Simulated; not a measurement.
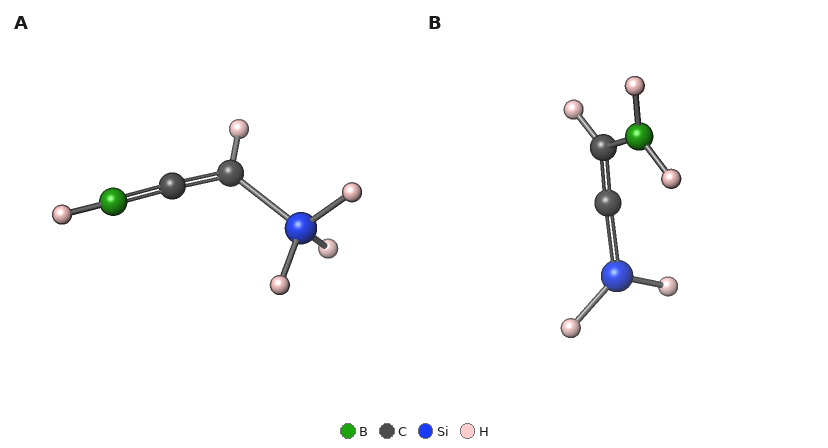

2 stationary structures of one formula. Geometries: PBE0-D4/def2-TZVP. Electronic energies: RHF-CCSD(T) (frozen core)/def2-TZVPP, without zero-point energy. No frequency run is at hand to confirm each as a minimum.

How are they related?

They are constitutional isomers of C2H5BSi: A `B=C=C[SiH3]`, B `BC=C=[SiH2]`.

Which structure is the most stable?

A is lowest; B lies 14.5 kJ/mol above it.

Time and hardware: of two timed runs behind this (CCSD(T)/def2-TZVPP), the shorter needed 87 s of wall time and the longer 92 s, on 2 threads of Intel Xeon at 2.5 GHz. Shared hosts; development build.
